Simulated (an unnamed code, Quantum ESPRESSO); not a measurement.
# Y(0001), 4 layers: capacitance across a vacuum gap, part 3 of 5

Wanted: the capacitance of Y(0001), 4 layers by the effective screening medium.

Quantum ESPRESSO 7.5; plane-wave DFT, PBEsol, GBRV ultrasoft pseudopotentials; geometry by the unnamed code with PAW datasets.

So far. Step 3 (Self-consistent run: charge -0.0346 e): Gauss's law asks for a slope of 180.95 q/A = -0.543 eV/Å in the gap; the run gives -0.541. Step 4 (Ground state: charge -0.0173 e): The electrode's potential over the Fermi level goes from 1.675 to 2.473 eV, the far face's from 3.369 to 3.362 eV.

## Step 5: SCF with pw.x

The input, q2.in:

```
&control
  prefix = 'q2'
  outdir = './out'
  pseudo_dir = './pseudo'
  calculation = 'scf'
  tprnfor = .true.
/
&system
  ibrav = 0
  nat = 4
  ntyp = 1
  ecutwfc = 40
  ecutrho = 200
  occupations = 'smearing'
  smearing = 'mv'
  degauss = 0.02
  assume_isolated = 'esm'
  esm_bc = 'bc3'
  tot_charge = 0.0
/
&electrons
  conv_thr = 1e-08
  mixing_beta = 0.4
  electron_maxstep = 120
  mixing_mode = 'local-TF'
  startingpot = 'file'
/
ATOMIC_SPECIES
  Y   88.9058  y_pbesol_v1.4.uspp.F.UPF
CELL_PARAMETERS angstrom
  3.64999999999238 0.00000000000000 0.00000000000000
  1.82499999999619 3.16099272380660 0.00000000000000
  0.00000000000000 0.00000000000000 23.60122500000000
ATOMIC_POSITIONS crystal
  Y   0.666666666667 0.666666666667 -0.117190596783
  Y   0.000000000000 0.000000000000 0.004289326417
  Y   0.666666666667 0.666666666667 0.126878134243
  Y   -0.000000000000 0.000000000000 0.244302642874
K_POINTS automatic
  6 6 1 0 0 0
```

Started as:

```console
$ cp -r out/q1.save out/q2.save
$ OMP_NUM_THREADS=1 mpirun -n 4 pw.x -nk 2 -in q2.in > q2.out
```

Log:

```text
[banner, memory and clock lines left out]
Program PWSCF v.7.5 starts
[...]
Message from routine setup:
[...]
number of electrons       =        44.00
     number of Kohn-Sham states=           26
     kinetic-energy cutoff     =      40.0000  Ry
     charge density cutoff     =     200.0000  Ry
[...]
number of k points=     7  Marzari-Vanderbilt smearing, width (Ry)=  0.0200
[...]
Dense  grid:    87717 G-vectors     FFT dimensions: (  32,  32, 216)
[...]
The initial density is read from file :
[...]
negative rho (up, down):  1.255E-04 0.000E+00
     Starting wfcs are   52 randomized atomic wfcs
[...]
negative rho (up, down):  2.713E-03 0.000E+00
[...]
estimated scf accuracy    <       6.23211703 Ry
[...]
negative rho (up, down):  9.975E-04 0.000E+00
[...]
estimated scf accuracy    <       0.31025774 Ry
[...]
negative rho (up, down):  7.484E-07 0.000E+00
[...]
estimated scf accuracy    <       0.15067631 Ry
[...]
negative rho (up, down):  5.139E-07 0.000E+00
[...]
estimated scf accuracy    <       0.03247921 Ry
[...]
negative rho (up, down):  1.758E-07 0.000E+00
[...]
estimated scf accuracy    <       0.02567676 Ry
[...]
negative rho (up, down):  4.208E-08 0.000E+00
[...]
estimated scf accuracy    <       0.00807400 Ry
[...]
negative rho (up, down):  3.647E-06 0.000E+00
[...]
estimated scf accuracy    <       0.26515465 Ry
[...]
estimated scf accuracy    <       0.14448967 Ry
[...]
estimated scf accuracy    <       0.19497188 Ry
[...]
estimated scf accuracy    <       0.19076099 Ry
[...]
estimated scf accuracy    <       0.33051481 Ry
[...]
estimated scf accuracy    <       0.35427735 Ry
[...]
estimated scf accuracy    <       0.14769969 Ry
[...]
negative rho (up, down):  1.680E-07 0.000E+00
[...]
estimated scf accuracy    <       0.12839196 Ry
[...]
estimated scf accuracy    <       0.18204886 Ry
[...]
estimated scf accuracy    <       0.00470973 Ry
[...]
estimated scf accuracy    <       0.00548579 Ry
[...]
estimated scf accuracy    <       0.00410265 Ry
[...]
estimated scf accuracy    <       0.00249900 Ry
[...]
estimated scf accuracy    <       0.00157601 Ry
[...]
negative rho (up, down):  2.295E-05 0.000E+00
[...]
estimated scf accuracy    <       0.00015316 Ry
[...]
negative rho (up, down):  5.791E-06 0.000E+00
[...]
estimated scf accuracy    <       0.00078694 Ry
[...]
negative rho (up, down):  4.020E-06 0.000E+00
[...]
estimated scf accuracy    <       0.00032587 Ry
[...]
negative rho (up, down):  3.011E-05 0.000E+00
[...]
estimated scf accuracy    <       0.00021760 Ry
[...]
negative rho (up, down):  5.996E-05 0.000E+00
[...]
estimated scf accuracy    <       0.00026200 Ry
[...]
negative rho (up, down):  2.085E-05 0.000E+00
[...]
estimated scf accuracy    <       0.00018684 Ry
[...]
negative rho (up, down):  2.323E-05 0.000E+00
[...]
estimated scf accuracy    <       0.00004563 Ry
[...]
negative rho (up, down):  3.767E-05 0.000E+00
[...]
estimated scf accuracy    <       0.00006217 Ry
[...]
negative rho (up, down):  6.796E-05 0.000E+00
[...]
estimated scf accuracy    <       0.00000906 Ry
[...]
negative rho (up, down):  9.872E-05 0.000E+00
[...]
estimated scf accuracy    <       0.00000495 Ry
[...]
negative rho (up, down):  1.356E-04 0.000E+00
[...]
estimated scf accuracy    <       0.00000232 Ry
[...]
negative rho (up, down):  1.463E-04 0.000E+00
[...]
estimated scf accuracy    <       0.00000037 Ry
[...]
negative rho (up, down):  1.435E-04 0.000E+00
[...]
estimated scf accuracy    <       0.00000048 Ry
[...]
negative rho (up, down):  1.467E-04 0.000E+00
[...]
estimated scf accuracy    <       0.00000012 Ry
[...]
negative rho (up, down):  1.480E-04 0.000E+00
[...]
estimated scf accuracy    <       0.00000009 Ry
[...]
negative rho (up, down):  1.458E-04 0.000E+00
[...]
estimated scf accuracy    <       0.00000005 Ry
[...]
negative rho (up, down):  1.456E-04 0.000E+00
[...]
estimated scf accuracy    <       0.00000003 Ry
[...]
negative rho (up, down):  1.489E-04 0.000E+00
[...]
estimated scf accuracy    <       0.00000004 Ry
[...]
negative rho (up, down):  1.458E-04 0.000E+00
[...]
the Fermi energy is    -3.3410 ev
!    total energy              =    -370.50647406 Ry
     estimated scf accuracy    <          4.9E-09 Ry
     smearing contrib. (-TS)   =      -0.00419201 Ry
     internal energy E=F+TS    =    -370.50228205 Ry
[...]
one-electron contribution =  -18870.81146545 Ry
     hartree contribution      =    9425.18152554 Ry
     xc contribution           =    -108.44439402 Ry
     ewald contribution        =    9183.57205189 Ry
     convergence has been achieved in  39 iterations
     negative rho (up, down):  1.458E-04 0.000E+00
[...]
Total force =     0.015338     Total SCF correction =     0.000145
[...]
```

Numbers from this step:

* Fermi energy: -3.341 eV
* vacuum line at the lower end of the cell, over the Fermi level: 3.358 eV
* slope of the potential above: 0.001289 eV/Å
* vacuum line at the upper end of the cell, over the Fermi level: 3.341 eV

The run needed 39 iterations to bring the estimated error under 1e-08 Ry.

The electrode's potential over the Fermi level goes from 2.473 to 3.341 eV, the far face's from 3.362 to 3.358 eV.

## Step 6: Ground state: charge 0.0173 e

q3.in, as its differences from the input of step 5:

```diff
@@ -1,3 +1,3 @@
 &control
-  prefix = 'q2'
+  prefix = 'q3'
   outdir = './out'
@@ -18,3 +18,3 @@
   esm_bc = 'bc3'
-  tot_charge = 0.0
+  tot_charge = 0.0173
 /
```

Started as:

```console
$ cp -r out/q2.save out/q3.save
$ OMP_NUM_THREADS=1 mpirun -n 4 pw.x -nk 2 -in q3.in > q3.out
```

Log:

```text
[banner, memory and clock lines left out]
Program PWSCF v.7.5 starts
[...]
Message from routine setup:
[...]
number of electrons       =        43.98
     number of Kohn-Sham states=           26
     kinetic-energy cutoff     =      40.0000  Ry
     charge density cutoff     =     200.0000  Ry
[...]
number of k points=     7  Marzari-Vanderbilt smearing, width (Ry)=  0.0200
[...]
Dense  grid:    87717 G-vectors     FFT dimensions: (  32,  32, 216)
[...]
The initial density is read from file :
[...]
negative rho (up, down):  1.458E-04 0.000E+00
     Starting wfcs are   52 randomized atomic wfcs
[...]
negative rho (up, down):  2.654E-03 0.000E+00
[...]
estimated scf accuracy    <       6.11470351 Ry
[...]
negative rho (up, down):  1.040E-03 0.000E+00
[...]
estimated scf accuracy    <       0.29764337 Ry
[...]
negative rho (up, down):  2.987E-06 0.000E+00
[...]
estimated scf accuracy    <       0.13565698 Ry
[...]
negative rho (up, down):  2.266E-06 0.000E+00
[...]
estimated scf accuracy    <       0.02389530 Ry
[...]
negative rho (up, down):  1.967E-06 0.000E+00
[...]
estimated scf accuracy    <       0.06518849 Ry
[...]
negative rho (up, down):  2.792E-06 0.000E+00
[...]
estimated scf accuracy    <       0.02891421 Ry
[...]
negative rho (up, down):  4.441E-08 0.000E+00
[...]
estimated scf accuracy    <       0.02736558 Ry
[...]
estimated scf accuracy    <       0.00390737 Ry
[...]
estimated scf accuracy    <       0.11031910 Ry
[...]
estimated scf accuracy    <       0.11177728 Ry
[...]
estimated scf accuracy    <       0.16594385 Ry
[...]
estimated scf accuracy    <       0.15728319 Ry
[...]
negative rho (up, down):  1.462E-04 0.000E+00
[...]
estimated scf accuracy    <       0.00000209 Ry
[...]
negative rho (up, down):  1.611E-04 0.000E+00
[...]
estimated scf accuracy    <       0.00000251 Ry
[...]
negative rho (up, down):  1.515E-04 0.000E+00
[...]
estimated scf accuracy    <       0.00000064 Ry
[...]
negative rho (up, down):  1.533E-04 0.000E+00
[...]
estimated scf accuracy    <       0.00000122 Ry
[...]
negative rho (up, down):  1.545E-04 0.000E+00
[...]
estimated scf accuracy    <       0.00000011 Ry
[...]
negative rho (up, down):  1.562E-04 0.000E+00
[...]
estimated scf accuracy    <       0.00000004 Ry
[...]
negative rho (up, down):  1.583E-04 0.000E+00
[...]
estimated scf accuracy    <       0.00000002 Ry
[...]
negative rho (up, down):  1.633E-04 0.000E+00
[...]
estimated scf accuracy    <       0.00000003 Ry
[...]
negative rho (up, down):  1.631E-04 0.000E+00
[...]
estimated scf accuracy    <       0.00000001 Ry
[...]
negative rho (up, down):  1.632E-04 0.000E+00
[...]
the Fermi energy is    -4.2707 ev
!    total energy              =    -370.50130374 Ry
     estimated scf accuracy    <          9.8E-09 Ry
     smearing contrib. (-TS)   =      -0.00406037 Ry
     internal energy E=F+TS    =    -370.49724337 Ry
[...]
one-electron contribution =  -18867.79075469 Ry
     hartree contribution      =    9422.16180601 Ry
     xc contribution           =    -108.44034658 Ry
     ewald contribution        =    9183.57205189 Ry
     convergence has been achieved in  49 iterations
     negative rho (up, down):  1.632E-04 0.000E+00
[...]
Total force =     0.015395     Total SCF correction =     0.000377
[...]
```

This step gave:

- Fermi energy: -4.271 eV
- vacuum line at the lower end of the cell, over the Fermi level: 3.357 eV
- slope of the potential above: 0.2739 eV/Å
- vacuum line at the upper end of the cell, over the Fermi level: 4.272 eV

The electrode's potential over the Fermi level goes from 3.341 to 4.272 eV, the far face's from 3.358 to 3.357 eV.

## Step 7: Ground state: charge 0.0346 e

q4.in, as its differences from the input of step 6:

```diff
@@ -1,3 +1,3 @@
 &control
-  prefix = 'q3'
+  prefix = 'q4'
   outdir = './out'
@@ -18,3 +18,3 @@
   esm_bc = 'bc3'
-  tot_charge = 0.0173
+  tot_charge = 0.0346
 /
```

Started as:

```console
$ cp -r out/q3.save out/q4.save
$ OMP_NUM_THREADS=1 mpirun -n 4 pw.x -nk 2 -in q4.in > q4.out
```

Log:

```text
[banner, memory and clock lines left out]
Program PWSCF v.7.5 starts
[...]
Message from routine setup:
[...]
number of electrons       =        43.97
     number of Kohn-Sham states=           26
     kinetic-energy cutoff     =      40.0000  Ry
     charge density cutoff     =     200.0000  Ry
[...]
number of k points=     7  Marzari-Vanderbilt smearing, width (Ry)=  0.0200
[...]
Dense  grid:    87717 G-vectors     FFT dimensions: (  32,  32, 216)
[...]
The initial density is read from file :
[...]
negative rho (up, down):  1.631E-04 0.000E+00
     Starting wfcs are   52 randomized atomic wfcs
[...]
negative rho (up, down):  2.668E-03 0.000E+00
[...]
estimated scf accuracy    <       5.98967420 Ry
[...]
negative rho (up, down):  1.046E-03 0.000E+00
[...]
estimated scf accuracy    <       0.28831324 Ry
[...]
negative rho (up, down):  2.563E-06 0.000E+00
[...]
estimated scf accuracy    <       0.12844990 Ry
[...]
negative rho (up, down):  2.314E-06 0.000E+00
[...]
estimated scf accuracy    <       0.01582708 Ry
[...]
negative rho (up, down):  9.739E-06 0.000E+00
[...]
estimated scf accuracy    <       0.28835880 Ry
[...]
negative rho (up, down):  2.651E-05 0.000E+00
[...]
estimated scf accuracy    <       0.14590566 Ry
[...]
negative rho (up, down):  2.254E-05 0.000E+00
[...]
estimated scf accuracy    <       0.09842666 Ry
[...]
negative rho (up, down):  7.601E-06 0.000E+00
[...]
estimated scf accuracy    <       0.04567496 Ry
[...]
negative rho (up, down):  4.246E-08 0.000E+00
[...]
estimated scf accuracy    <       0.03054079 Ry
[...]
estimated scf accuracy    <       0.00597166 Ry
[...]
estimated scf accuracy    <       0.00013117 Ry
[...]
negative rho (up, down):  1.211E-08 0.000E+00
[...]
estimated scf accuracy    <       0.00643920 Ry
[...]
estimated scf accuracy    <       0.01042642 Ry
[...]
estimated scf accuracy    <       0.00662746 Ry
[...]
estimated scf accuracy    <       0.01089186 Ry
[...]
negative rho (up, down):  8.234E-08 0.000E+00
[...]
estimated scf accuracy    <       0.00889976 Ry
[...]
negative rho (up, down):  3.422E-07 0.000E+00
[...]
estimated scf accuracy    <       0.00201380 Ry
[...]
negative rho (up, down):  4.671E-06 0.000E+00
[...]
estimated scf accuracy    <       0.00016296 Ry
[...]
negative rho (up, down):  1.019E-04 0.000E+00
[...]
estimated scf accuracy    <       0.00020716 Ry
[...]
negative rho (up, down):  7.299E-05 0.000E+00
[...]
estimated scf accuracy    <       0.00089766 Ry
[...]
negative rho (up, down):  7.228E-05 0.000E+00
[...]
estimated scf accuracy    <       0.00022704 Ry
[...]
negative rho (up, down):  9.111E-05 0.000E+00
[...]
estimated scf accuracy    <       0.00008622 Ry
[...]
negative rho (up, down):  1.085E-04 0.000E+00
[...]
estimated scf accuracy    <       0.00001338 Ry
[...]
negative rho (up, down):  1.114E-04 0.000E+00
[...]
estimated scf accuracy    <       0.00000103 Ry
[...]
negative rho (up, down):  1.129E-04 0.000E+00
[...]
estimated scf accuracy    <       0.00000523 Ry
[...]
negative rho (up, down):  1.392E-04 0.000E+00
[...]
estimated scf accuracy    <       0.00000174 Ry
[...]
negative rho (up, down):  1.384E-04 0.000E+00
[...]
estimated scf accuracy    <       0.00001054 Ry
[...]
negative rho (up, down):  1.499E-04 0.000E+00
[...]
estimated scf accuracy    <       0.00000601 Ry
[...]
negative rho (up, down):  1.568E-04 0.000E+00
[...]
estimated scf accuracy    <       0.00000160 Ry
[...]
negative rho (up, down):  1.660E-04 0.000E+00
[...]
estimated scf accuracy    <       0.00000004 Ry
[...]
negative rho (up, down):  1.662E-04 0.000E+00
[...]
estimated scf accuracy    <       0.00000069 Ry
[...]
negative rho (up, down):  1.701E-04 0.000E+00
[...]
estimated scf accuracy    <       0.00000046 Ry
[...]
negative rho (up, down):  1.752E-04 0.000E+00
[...]
estimated scf accuracy    <       0.00000011 Ry
[...]
negative rho (up, down):  1.775E-04 0.000E+00
[...]
the Fermi energy is    -5.2503 ev
!    total energy              =    -370.49509648 Ry
     estimated scf accuracy    <          3.0E-09 Ry
     smearing contrib. (-TS)   =      -0.00396411 Ry
     internal energy E=F+TS    =    -370.49113237 Ry
[...]
one-electron contribution =  -18864.62478800 Ry
     hartree contribution      =    9418.99748895 Ry
     xc contribution           =    -108.43588521 Ry
     ewald contribution        =    9183.57205189 Ry
     convergence has been achieved in  34 iterations
     negative rho (up, down):  1.775E-04 0.000E+00
[...]
Total force =     0.015372     Total SCF correction =     0.000207
[...]
```

Read from the output:

* Fermi energy: -5.250 eV
* vacuum line at the lower end of the cell, over the Fermi level: 3.361 eV
* slope of the potential above: 0.5469 eV/Å
* vacuum line at the upper end of the cell, over the Fermi level: 5.253 eV

The electrode's potential over the Fermi level goes from 4.272 to 5.253 eV, the far face's from 3.357 to 3.361 eV.

## Step 8: Self-consistent run: charge 0.0692 e

q5.in, as its differences from the input of step 7:

```diff
@@ -1,3 +1,3 @@
 &control
-  prefix = 'q4'
+  prefix = 'q5'
   outdir = './out'
@@ -18,3 +18,3 @@
   esm_bc = 'bc3'
-  tot_charge = 0.0346
+  tot_charge = 0.0692
 /
```

Started as:

```console
$ cp -r out/q4.save out/q5.save
$ OMP_NUM_THREADS=1 mpirun -n 4 pw.x -nk 2 -in q5.in > q5.out
```

Log:

```text
[banner, memory and clock lines left out]
Program PWSCF v.7.5 starts
[...]
Message from routine setup:
[...]
number of electrons       =        43.93
     number of Kohn-Sham states=           26
     kinetic-energy cutoff     =      40.0000  Ry
     charge density cutoff     =     200.0000  Ry
[...]
number of k points=     7  Marzari-Vanderbilt smearing, width (Ry)=  0.0200
[...]
Dense  grid:    87717 G-vectors     FFT dimensions: (  32,  32, 216)
[...]
The initial density is read from file :
[...]
negative rho (up, down):  1.773E-04 0.000E+00
     Starting wfcs are   52 randomized atomic wfcs
[...]
negative rho (up, down):  4.821E-03 0.000E+00
[...]
estimated scf accuracy    <      14.99239639 Ry
[...]
negative rho (up, down):  2.221E-03 0.000E+00
[...]
estimated scf accuracy    <       0.88312494 Ry
[...]
negative rho (up, down):  1.572E-05 0.000E+00
[...]
estimated scf accuracy    <       0.43087821 Ry
[...]
estimated scf accuracy    <       0.19236695 Ry
[...]
negative rho (up, down):  2.457E-04 0.000E+00
[...]
estimated scf accuracy    <      27.04774372 Ry
[...]
negative rho (up, down):  3.545E-04 0.000E+00
[...]
estimated scf accuracy    <       1.22953995 Ry
[...]
negative rho (up, down):  6.584E-05 0.000E+00
[...]
estimated scf accuracy    <       0.68623784 Ry
[...]
negative rho (up, down):  2.799E-04 0.000E+00
[...]
estimated scf accuracy    <       3.66585522 Ry
[...]
negative rho (up, down):  2.660E-04 0.000E+00
[...]
estimated scf accuracy    <       0.56244605 Ry
[...]
negative rho (up, down):  2.980E-05 0.000E+00
[...]
estimated scf accuracy    <       0.44647549 Ry
[...]
negative rho (up, down):  1.646E-05 0.000E+00
[...]
estimated scf accuracy    <       9.04516745 Ry
[...]
negative rho (up, down):  5.300E-05 0.000E+00
[...]
estimated scf accuracy    <      10.57042770 Ry
[...]
negative rho (up, down):  1.824E-04 0.000E+00
[...]
estimated scf accuracy    <       0.00000139 Ry
[...]
negative rho (up, down):  1.841E-04 0.000E+00
[...]
estimated scf accuracy    <       0.00000018 Ry
[...]
negative rho (up, down):  1.890E-04 0.000E+00
[...]
estimated scf accuracy    <       0.00000049 Ry
[...]
negative rho (up, down):  1.909E-04 0.000E+00
[...]
estimated scf accuracy    <       0.00000066 Ry
[...]
negative rho (up, down):  1.936E-04 0.000E+00
[...]
estimated scf accuracy    <       0.00000013 Ry
[...]
negative rho (up, down):  1.950E-04 0.000E+00
[...]
estimated scf accuracy    <       0.00000010 Ry
[...]
negative rho (up, down):  1.972E-04 0.000E+00
[...]
estimated scf accuracy    <       0.00000010 Ry
[...]
negative rho (up, down):  1.975E-04 0.000E+00
[...]
estimated scf accuracy    <       0.00000004 Ry
[...]
negative rho (up, down):  1.974E-04 0.000E+00
[...]
estimated scf accuracy    <       0.00000001 Ry
[...]
negative rho (up, down):  1.989E-04 0.000E+00
[...]
the Fermi energy is    -7.3198 ev
!    total energy              =    -370.47902092 Ry
     estimated scf accuracy    <          4.3E-09 Ry
     smearing contrib. (-TS)   =      -0.00390787 Ry
     internal energy E=F+TS    =    -370.47511306 Ry
[...]
one-electron contribution =  -18857.90992972 Ry
     hartree contribution      =    9412.28855747 Ry
     xc contribution           =    -108.42579271 Ry
     ewald contribution        =    9183.57205189 Ry
     convergence has been achieved in  57 iterations
     negative rho (up, down):  1.989E-04 0.000E+00
[...]
Total force =     0.015209     Total SCF correction =     0.000187
[...]
```

Read from the output:

| Quantity | Value |
| --- | --- |
| Fermi energy | -7.320 eV |
| vacuum line at the lower end of the cell, over the Fermi level | 3.360 eV |
| slope of the potential above | 1.093 eV/Å |
| vacuum line at the upper end of the cell, over the Fermi level | 7.324 eV |

The electrode's potential over the Fermi level goes from 5.253 to 7.324 eV, the far face's from 3.361 to 3.360 eV.

Gauss's law asks for a slope of 180.95 q/A = 1.085 eV/Å in the gap; the run gives 1.093.

Each curve counts from the Fermi level of its own run.

The potential energy (potential at -0.0346 e) oscillates, so the rows of the table below give means over windows of 2.84 Å about each position, cut where the curve ends. Its maxima inside the range that stand out by 2 % of the span (Å: eV): -1.3: 1.07, 1.5: 0.939, 4.4: 0.746, 8.5: 3.11. Its minima: -2.7: -20.2, 0.1: -19.9, 3.0: -19.7, 5.8: -20.2.

The runs together. Table of potential energy by z; means over each step:

```
 z (Å)  potential at -0.0346 e (eV)  potential at -0.0173 e (eV)  potential at 0 e (eV)  potential at 0.0173 e (eV)  potential at 0.0346 e (eV)  potential at 0.0692 e (eV)
-10.38                         3.37                         3.36                   3.36                        3.36                        3.36                        3.36
 -7.54                         3.35                         3.35                   3.35                        3.35                        3.35                        3.35
 -4.70                        0.873                        0.872                  0.872                       0.872                       0.876                       0.875
 -1.86                        -7.32                        -7.33                  -7.33                       -7.33                       -7.32                       -7.32
  0.98                        -7.17                        -7.17                  -7.17                       -7.17                       -7.17                       -7.17
  3.82                        -7.52                        -7.52                  -7.53                       -7.53                       -7.53                       -7.53
  6.66                        -6.28                        -6.31                  -6.34                       -6.36                       -6.38                       -6.40
  9.50                         2.77                         2.99                   3.26                        3.59                        3.96                        4.80
```

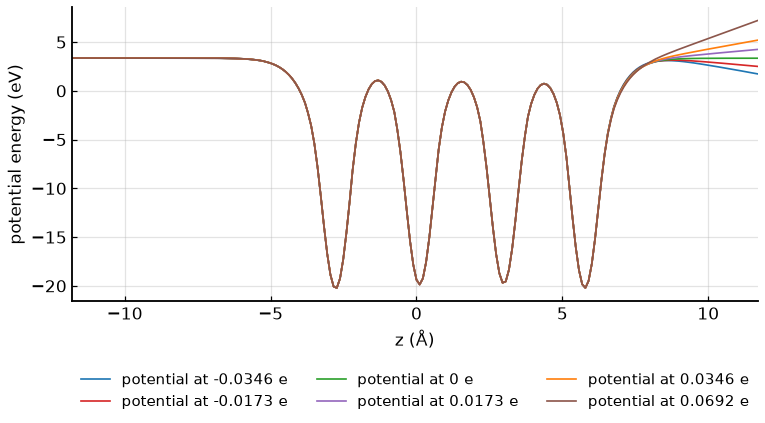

Potential energy against z.

(Continued in part 4 of 5.)

[Logs are printed without paths, hosts, clocks, repeated set-up lines and the standing remarks that a program may print on its own settings, such as how far it seeks lower states.]

[Hosts, paths, dates, database ids (printed as entryN), source tags and the programs' standing remarks are cut or masked in the printed files.]

[Maps of the electrostatic potential energy from the unnamed code leave out the sawtooth potential of an applied field or a dipole correction, so their vacuum need not be flat; planar profiles and work functions include it.]
